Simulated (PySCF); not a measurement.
```xyz
5
charge 0, multiplicity 1
Ge    0.0000    0.0000    0.0000
Cl    0.0001    1.7357   -1.2273
Cl    0.0000   -1.7357   -1.2273
Cl    1.7356    0.0000    1.2274
Cl   -1.7357    0.0000    1.2272
```

Computed geometry: PBE0/def2-SVP optimisation.

Describe the molecule in this file.

It has 5 atoms: 1 germanium and 4 chlorine (GeCl4). Its SMILES string is `[Cl][Ge]([Cl])([Cl])[Cl]`. The point group is Td. Coordination: 1 Ge tetrahedral.

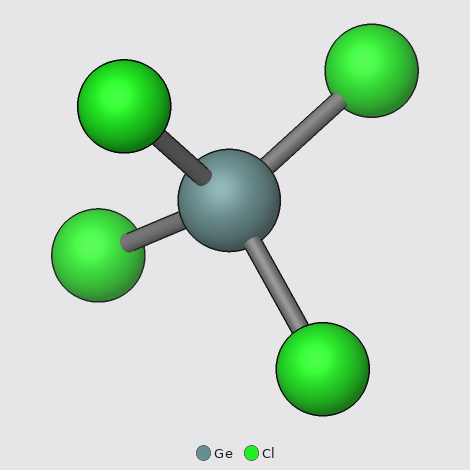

Timing: the run behind this (5 atoms in its input) took 56 s (wall time) on 4 threads (processor not recorded).
